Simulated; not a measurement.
**LiRuN (element-swapped structure): how the settings move a single-point run**

Question: which choices in the input matter for LiRuN (element-swapped structure)?

Method: reference: DFT r2SCAN, plane waves, PAW, scalar-relativistic, no spin polarisation.

## Step 1: The starting structure

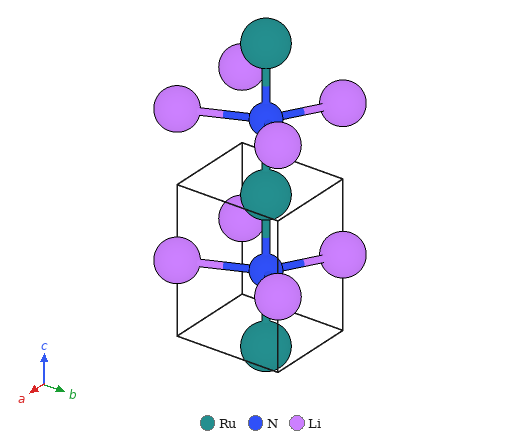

The starting structure, seen slightly off an axis (ruthenium teal, nitrogen blue, lithium purple). 1×1×2 cells are drawn. Atoms on the faces are drawn again on the opposite ones.

Coordinates:

```cif
data_structure
_symmetry_space_group_name_H-M 'P-6m2'
_symmetry_Int_Tables_number 187
_cell_length_a 3.8785
_cell_length_b 3.8785
_cell_length_c 3.6536
_cell_angle_alpha 90.000
_cell_angle_beta 90.000
_cell_angle_gamma 120.000
_cell_volume 47.60
loop_
_atom_site_label
_atom_site_type_symbol
_atom_site_symmetry_multiplicity
_atom_site_Wyckoff_symbol
_atom_site_fract_x
_atom_site_fract_y
_atom_site_fract_z
_atom_site_occupancy
Ru1 Ru 1 a 0.00000 0.00000 0.00000 1
N1 N 1 b 0.00000 0.00000 0.50000 1
Li1 Li 1 f 0.66667 0.33333 0.50000 1
```

## Step 2: Baseline

input.yaml

```yaml
crystal:
  lattice:
    - [1.939272, 3.358914, 0.0]
    - [-1.939272, 3.358914, 0.0]
    - [0.0, 0.0, 3.653552]
  atoms:
    - { symbol: Ru, position: [0.6667, 0.6666, 0.0] }
    - { symbol: "N", position: [0.6667, 0.6666, 0.5] }
    - { symbol: Li, position: [0.0, 0.0, 0.5] }
  symmetry: { tolerance: 0.0003 }
kpoints:
  mp_grid: { grid: [5, 5, 5], shift: [0, 0, 0] }
magnetization:
  spin_polarized: false
scf:
  occupations: { method: gaussian, width: 0.0334 }
hamiltonian:
  pseudopotentials: { kind: paw }
  xc: r2scan
basis:
  ecutwfc: 500
output:
  forces: true
  stress: true
  eigenvalues: true
  write_density: true
  write_potential: true
  elf: true
  volumetric_format: npy
```

Started as:

```sh
dft run input.yaml --threads 1 --pin off --max-ram 2560MiB --backend cpu --events-out ev --progress --plain --runs-dir out
```

Standard output, shortened:

```text
Warning: the atoms were moved onto the symmetric positions of the space group found under crystal.symmetry.tolerance 3.0e-4 (fractional; no operation is sought that the atoms, as they stand in a round, miss by more than twice it, and no atom is moved by as much as it), and the run uses [...]
Warning: RAYON_NUM_THREADS=1 ignored (pool sized by the plan → 1); use --threads N
[...]
Pseudopotentials: kind: paw
Pseudopotential: Ru, paw, valence charge 16, recommended cutoff 500 eV (meta_gga), Ru.paw
Pseudopotential: N, paw, valence charge 5, recommended cutoff 500 eV (meta_gga), N.paw
Pseudopotential: Li, paw, valence charge 3, recommended cutoff 500 eV (meta_gga), Li.paw
Functional definition: r2SCAN
[...]
Crystal: 3 atoms, lattice volume = 47.597 Å³
Basis set: ecut = 500 eV, 1207 PW (Γ), exchange–correlation on 120×120×108 points (64 copies of the dense FFT grid, shifted against one another)
Bands: 16, of which v1, the nominal top of the filled ones, is band 12 counted from 1 (11 counted from 0)
Symmetry: 12 space group operations
Space group: P-6m2 (ITA 187), of the structure as read, at distance tolerance 1.1e-3 Å
k-points: 15 of 125 (time reversal used)
[...]
SCF iter   1: F=—  HF=-6479.705983 eV  |F-HF|=—  |Δ(HF+E_count)|=         —  Δρ=1.38e-2  dr2=3.55e-2  dr2_τ=7.20e-2  ethr=1.77e-3  ⟨swp⟩=6.0  Hψ=1193  notcnv=0
[...]
SCF iter   7: F=-6479.736674 eV  HF=-6479.736674 eV  |F-HF|=3.76e-9  |Δ(HF+E_count)|=   6.54e-9  Δρ=3.21e-6  dr2=3.55e-9  dr2_τ=1.79e-10  ethr=4.17e-10  ⟨swp⟩=9.5  Hψ=1534  notcnv=0
[...]
SCF converged after 7 iterations
Free energy (F): -6479.736674 eV
[...]
E sigma→0 (E₀):  -6479.735500 eV
Entropy (-TS):   -0.002347 eV (-0.782 meV/atom)
Fermi energy:    7.047605 eV
[...]
--- Forces (eV/Å), atoms counted from 1 ---
  atom   1  Ru    -0.00000000    -0.00000000    -0.00000000
  atom   2  N      0.00000000    -0.00000000    -0.00000000
  atom   3  Li    -0.00000000    -0.00000000    -0.00000000
[...]
--- Stress (GPa, compression-positive) ---
      -10.159903      -0.000000       0.000000
        0.000000     -10.159903      -0.000000
        0.000000      -0.000000       4.148179
  P = ⅓ Tr σ = -5.3905 GPa (-53.905 kbar)
--- Band table (eV; the first three rows and the last of 15) ---
  k-point 0: bands = ["-67.6376", "-39.8157", "-37.7306", "-36.4769", "-36.4769", "-9.4645", "3.7796", "4.3677", "4.3677", "4.7805", "5.7117", "5.7117", "5.9321", "5.9321", "12.3984", "15.6386"]
[...]
```

It took 6.4 s on 1 thread of Intel Xeon Platinum 8488C (Sapphire Rapids), shared host; peak memory 0.44 GiB.

## Step 3: Variant: ecutwfc 250 eV, xc_grid 2

Edit input.yaml of step 2 so:

```diff
@@ -20,3 +20,4 @@
 basis:
-  ecutwfc: 500
+  ecutwfc: "250 eV"
+  xc_grid: 2
 output:
@@ -25,5 +26 @@
   eigenvalues: true
-  write_density: true
-  write_potential: true
-  elf: true
-  volumetric_format: npy
```

Started as:

```sh
dft run input.yaml --threads 1 --pin off --max-ram 2560MiB --backend cpu --events-out ev --progress --plain --runs-dir out
```

Standard output, shortened:

```text
Warning: the atoms were moved onto the symmetric positions of the space group found under crystal.symmetry.tolerance 3.0e-4 (fractional; no operation is sought that the atoms, as they stand in a round, miss by more than twice it, and no atom is moved by as much as it), and the run uses [...]
Warning: basis.ecutwfc = 250 eV is below the records' recommended 500 eV, and the density's cutoff is lower with it unless basis.ecutrho_ratio is high enough to keep the records' density cutoff: compare with a run at a higher cutoff
Warning: RAYON_NUM_THREADS=1 ignored (pool sized by the plan → 1); use --threads N
[...]
[... 5 set-up lines as earlier in the session ...]
[...]
Crystal: 3 atoms, lattice volume = 47.597 Å³
Basis set: ecut = 250 eV, 405 PW (Γ), exchange–correlation on 48×48×40 points (8 copies of the dense FFT grid, shifted against one another)
[...]
[... 1 set-up line as earlier in the session ...]
k-points: 15 of 125 (time reversal used)
[...]
SCF iter   1: F=—  HF=-6477.304933 eV  |F-HF|=—  |Δ(HF+E_count)|=         —  Δρ=3.46e-2  dr2=2.39e-1  dr2_τ=1.14e-1  ethr=1.77e-3  ⟨swp⟩=5.1  Hψ=1078  notcnv=0
[...]
SCF iter   7: F=-6477.319343 eV  HF=-6477.319343 eV  |F-HF|=4.71e-10  |Δ(HF+E_count)|=   9.70e-8  Δρ=3.45e-6  dr2=4.90e-9  dr2_τ=8.79e-10  ethr=4.17e-10  ⟨swp⟩=5.4  Hψ=973  notcnv=0
[...]
SCF converged after 7 iterations
Free energy (F): -6477.319343 eV
[...]
E sigma→0 (E₀):  -6477.318327 eV
Entropy (-TS):   -0.002032 eV (-0.677 meV/atom)
Fermi energy:    7.014025 eV
[...]
--- Forces (eV/Å), atoms counted from 1 ---
  atom   1  Ru    -0.00000000    -0.00000000    -0.00000000
  atom   2  N     -0.00000000    -0.00000000    -0.00000000
  atom   3  Li     0.00000000    -0.00000000    -0.00000000
[...]
--- Stress (GPa, compression-positive) ---
      -10.239122      -0.000000       0.000000
        0.000000     -10.239122      -0.000000
        0.000000      -0.000000       6.366821
  P = ⅓ Tr σ = -4.7038 GPa (-47.038 kbar)
--- Band table (eV; the first three rows and the last of 15) ---
  k-point 0: bands = ["-67.9705", "-39.8745", "-37.9815", "-36.6446", "-36.6446", "-9.6613", "3.8175", "4.4546", "4.4546", "4.8105", "5.7196", "5.7196", "6.0173", "6.0173", "12.3265", "15.6746"]
[...]
```

Run time: 2.5 s. Hardware: 1 thread of Intel Xeon Platinum 8488C (Sapphire Rapids), shared host; peak memory 0.31 GiB.

Changing the cutoff and numerical grids moves the energy by +805.8 meV/atom, and the pressure goes from -5.4 to -4.7 GPa. The log warns that the cutoff is under what these potentials recommend, so the shift holds truncation error. The variant is not converged in its settings.

## Step 4: Changed: ecutrho_ratio 8

Edit input.yaml of step 2 so:

```diff
@@ -21,2 +21,3 @@
   ecutwfc: 500
+  ecutrho_ratio: 8
 output:
@@ -25,5 +26 @@
   eigenvalues: true
-  write_density: true
-  write_potential: true
-  elf: true
-  volumetric_format: npy
```

Started as:

```sh
dft run input.yaml --threads 1 --pin off --max-ram 2560MiB --backend cpu --events-out ev --progress --plain --runs-dir out
```

Standard output, shortened:

```text
Warning: the atoms were moved onto the symmetric positions of the space group found under crystal.symmetry.tolerance 3.0e-4 (fractional; no operation is sought that the atoms, as they stand in a round, miss by more than twice it, and no atom is moved by as much as it), and the run uses [...]
Warning: RAYON_NUM_THREADS=1 ignored (pool sized by the plan → 1); use --threads N
[...]
[... 5 set-up lines as earlier in the session ...]
[...]
Crystal: 3 atoms, lattice volume = 47.597 Å³
Basis set: ecut = 500 eV, 1207 PW (Γ), exchange–correlation on 180×180×160 points (64 copies of the dense FFT grid, shifted against one another)
Bands: 16, of which v1, the nominal top of the filled ones, is band 12 counted from 1 (11 counted from 0)
[... 1 set-up line as earlier in the session ...]
[...]
SCF iter   1: F=—  HF=-6479.706129 eV  |F-HF|=—  |Δ(HF+E_count)|=         —  Δρ=1.38e-2  dr2=3.54e-2  dr2_τ=7.20e-2  ethr=1.77e-3  ⟨swp⟩=5.9  Hψ=1190  notcnv=0
[...]
SCF iter   7: F=-6479.736663 eV  HF=-6479.736663 eV  |F-HF|=3.21e-9  |Δ(HF+E_count)|=   1.31e-8  Δρ=3.39e-6  dr2=3.88e-9  dr2_τ=2.56e-10  ethr=4.17e-10  ⟨swp⟩=5.4  Hψ=970  notcnv=0
[...]
SCF converged after 7 iterations
Free energy (F): -6479.736663 eV
[...]
E sigma→0 (E₀):  -6479.735489 eV
Entropy (-TS):   -0.002347 eV (-0.782 meV/atom)
Fermi energy:    7.047609 eV
[...]
--- Forces (eV/Å), atoms counted from 1 ---
  atom   1  Ru    -0.00000000    -0.00000000    -0.00000000
  atom   2  N     -0.00000000    -0.00000000    -0.00000000
  atom   3  Li    -0.00000000     0.00000000    -0.00000000
[...]
--- Stress (GPa, compression-positive) ---
      -10.159913      -0.000000       0.000000
        0.000000     -10.159913      -0.000000
        0.000000      -0.000000       4.148146
  P = ⅓ Tr σ = -5.3906 GPa (-53.906 kbar)
--- Band table (eV; the first three rows and the last of 15) ---
  k-point 0: bands = ["-67.6376", "-39.8157", "-37.7306", "-36.4769", "-36.4769", "-9.4645", "3.7796", "4.3678", "4.3678", "4.7805", "5.7117", "5.7117", "5.9321", "5.9321", "12.3984", "15.6386"]
[...]
```

Run time: 8.9 s. Hardware: 1 thread of Intel Xeon Platinum 8488C (Sapphire Rapids), shared host; peak memory 0.7 GiB.

Changing the numerical grids leaves the energy as it was (0.0 meV/atom).

## Step 5: Changing settings: mp_grid.shift [0.5, 0.5, 0.5]

Edit input.yaml of step 2 so:

```diff
@@ -11,3 +11,3 @@
 kpoints:
-  mp_grid: { grid: [5, 5, 5], shift: [0, 0, 0] }
+  mp_grid: { grid: [5, 5, 5], shift: [0.5, 0.5, 0.5] }
 magnetization:
@@ -25,5 +25 @@
   eigenvalues: true
-  write_density: true
-  write_potential: true
-  elf: true
-  volumetric_format: npy
```

Started as:

```sh
dft run input.yaml --threads 1 --pin off --max-ram 2560MiB --backend cpu --events-out ev --progress --plain --runs-dir out
```

Standard output, shortened:

```text
Warning: the atoms were moved onto the symmetric positions of the space group found under crystal.symmetry.tolerance 3.0e-4 (fractional; no operation is sought that the atoms, as they stand in a round, miss by more than twice it, and no atom is moved by as much as it), and the run uses [...]
Warning: crystal.symmetry: narrowed to the stabiliser of the k-point mesh — unitary ops 12 → 4; excluded 8 operations that carry a point of the 5×5×5 mesh (shift [0.5, 0.5, 0.5]) off the mesh (the run samples exactly the mesh kpoints.mp_grid names, as under crystal.symmetry.detect: false, [...]
Warning: RAYON_NUM_THREADS=1 ignored (pool sized by the plan → 1); use --threads N
[...]
[... 5 set-up lines as earlier in the session ...]
[...]
Crystal: 3 atoms, lattice volume = 47.597 Å³
Basis set: ecut = 500 eV, 1207 PW (Γ), exchange–correlation on 120×120×108 points (64 copies of the dense FFT grid, shifted against one another)
Bands: 16, of which v1, the nominal top of the filled ones, is band 12 counted from 1 (11 counted from 0)
Symmetry: 4 space group operations
k-points: 27 of 125 (time reversal used)
[...]
SCF iter   1: F=—  HF=-6479.687738 eV  |F-HF|=—  |Δ(HF+E_count)|=         —  Δρ=1.30e-2  dr2=6.09e-2  dr2_τ=9.43e-2  ethr=1.77e-3  ⟨swp⟩=5.8  Hψ=2115  notcnv=0
[...]
SCF iter   7: F=-6479.710810 eV  HF=-6479.710810 eV  |F-HF|=4.23e-9  |Δ(HF+E_count)|=   8.36e-8  Δρ=5.89e-6  dr2=1.50e-8  dr2_τ=3.28e-9  ethr=4.17e-10  ⟨swp⟩=6.2  Hψ=1956  notcnv=0
[...]
SCF converged after 7 iterations
Free energy (F): -6479.710810 eV
[...]
E sigma→0 (E₀):  -6479.710212 eV
Entropy (-TS):   -0.001195 eV (-0.398 meV/atom)
Fermi energy:    6.567340 eV
[...]
--- Forces (eV/Å), atoms counted from 1 ---
  atom   1  Ru     0.00000000     0.00309708    -0.00000000
  atom   2  N     -0.00000000     0.02748343    -0.00000000
  atom   3  Li    -0.00000000    -0.03058277    -0.00000000
[...]
--- Stress (GPa, compression-positive) ---
      -12.762522      -0.000000       0.000000
       -0.000000     -12.202795      -0.000000
        0.000000      -0.000000       7.896506
  P = ⅓ Tr σ = -5.6896 GPa (-56.896 kbar)
--- Band table (eV; the first three rows and the last of 27) ---
  k-point 0: bands = ["-67.6608", "-39.7511", "-37.5785", "-36.6146", "-36.5781", "-9.0848", "3.4692", "3.9152", "4.0520", "4.6478", "5.7797", "5.8686", "6.4921", "6.5172", "12.9197", "15.1453"]
[...]
```

Wall time 7.2 s (1 thread of Intel Xeon Platinum 8488C (Sapphire Rapids), shared host); peak memory 0.45 GiB.

Changing the k-point mesh moves the energy by +8.6 meV/atom, and the largest force goes from 0.00 to 0.03 eV/Å. Sampling errors of the energy have no fixed sign.

## Step 6: Variant: scf.algorithm direct_min

Edit input.yaml of step 2 so:

```diff
@@ -16,2 +16,3 @@
   occupations: { method: gaussian, width: 0.0334 }
+  algorithm: direct_min
 hamiltonian:
```

Started as:

```sh
dft run input.yaml --threads 1 --pin off --max-ram 2560MiB --backend cpu --events-out ev --progress --plain --runs-dir out
```

Standard output, shortened:

```text
Warning: the atoms were moved onto the symmetric positions of the space group found under crystal.symmetry.tolerance 3.0e-4 (fractional; no operation is sought that the atoms, as they stand in a round, miss by more than twice it, and no atom is moved by as much as it), and the run uses [...]
Warning: RAYON_NUM_THREADS=1 ignored (pool sized by the plan → 1); use --threads N
[...]
[... 5 set-up lines as earlier in the session ...]
[...]
Crystal: 3 atoms, lattice volume = 47.597 Å³
Basis set: ecut = 500 eV, 1207 PW (Γ), exchange–correlation on 120×120×108 points (64 copies of the dense FFT grid, shifted against one another)
Bands: 16, of which v1, the nominal top of the filled ones, is band 12 counted from 1 (11 counted from 0)
[... 1 set-up line as earlier in the session ...]
[...]
SCF converged after 5 iterations
Stability not checked: this state was not tested for a lower state beside it, because a direct minimisation reached the state, and no test of it is asked (direct_minimisation; see scf.lower_state_search)
Free energy (F): -6479.736674 eV
[...]
E sigma→0 (E₀):  -6479.735500 eV
Entropy (-TS):   -0.002347 eV (-0.782 meV/atom)
Fermi energy:    7.047579 eV
[...]
--- Forces (eV/Å), atoms counted from 1 ---
  atom   1  Ru    -0.00000000    -0.00000000    -0.00000000
  atom   2  N     -0.00000000    -0.00000000    -0.00000000
  atom   3  Li    -0.00000000    -0.00000000    -0.00000000
[...]
--- Stress (GPa, compression-positive) ---
      -10.159739       0.000000       0.000000
        0.000000     -10.159739      -0.000000
        0.000000      -0.000000       4.148009
  P = ⅓ Tr σ = -5.3905 GPa (-53.905 kbar)
--- Band table (eV; the first three rows and the last of 15) ---
  k-point 0: bands = ["-67.6376", "-39.8156", "-37.7306", "-36.4770", "-36.4770", "-9.4645", "3.7797", "4.3677", "4.3677", "4.7805", "5.7117", "5.7117", "5.9321", "5.9321", "12.3984", "15.6385"]
[...]
```

It took 9.4 s on 1 thread of Intel Xeon Platinum 8488C (Sapphire Rapids), shared host; peak memory 0.43 GiB.

The changed solver doesn't alter the result here (within 0.5 meV/atom). Cost: 5 SCF cycles against 7, 9.4 s against 6.4 s.

## Step 7: All runs together

| run | ending | energy change | pressure (GPa) | gap (eV) | force (eV/Å) | cycles | time |
| --- | --- | --- | --- | --- | --- | --- | --- |
| reference | converged | 0 | -5.4 | 0.00 | 0.00 | 7 | 6.4 s |
| 1: ecutwfc 250 eV, xc_grid 2 | converged | +805.8 meV/atom | -4.7 | 0.00 | 0.00 | 7 | 2.5 s |
| 2: ecutrho_ratio 8 | converged | 0.0 meV/atom | -5.4 | 0.00 | 0.00 | 7 | 8.9 s |
| 3: mp_grid.shift [0.5, 0.5, 0.5] | converged | +8.6 meV/atom | -5.7 | 0.00 | 0.03 | 7 | 7.2 s |
| 4: scf.algorithm direct_min | converged | 0.0 meV/atom | -5.4 | 0.00 | 0.00 | 5 | 9.4 s |

Times don't compare one to one where runs were asked for different outputs or read a saved state (see the inputs); cycles may leave out searches for a lower state.

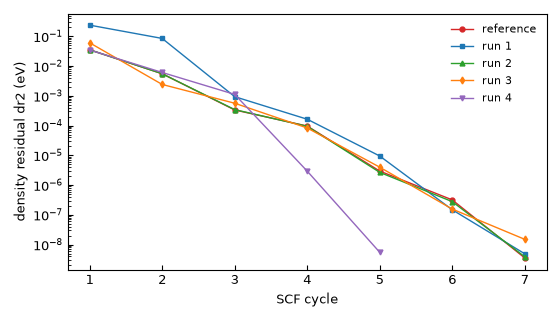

Residual by cycle in the longest SCF loop of each run; runs are numbered as in the table.

Of the converged runs whose energies compare with the reference's, «ecutwfc 250 eV, xc_grid 2» moves the energy most (+805.8 meV/atom). Run 1 ran under the cutoff that the potentials recommend, as the log warns, so basis error is mixed into its values. The reference has no spin polarisation; with Ru present, a magnetic state may lie lower.

Caveats on the reference run: its mesh is coarse for a cell with so small a gap or none; the structure is made up and not relaxed.
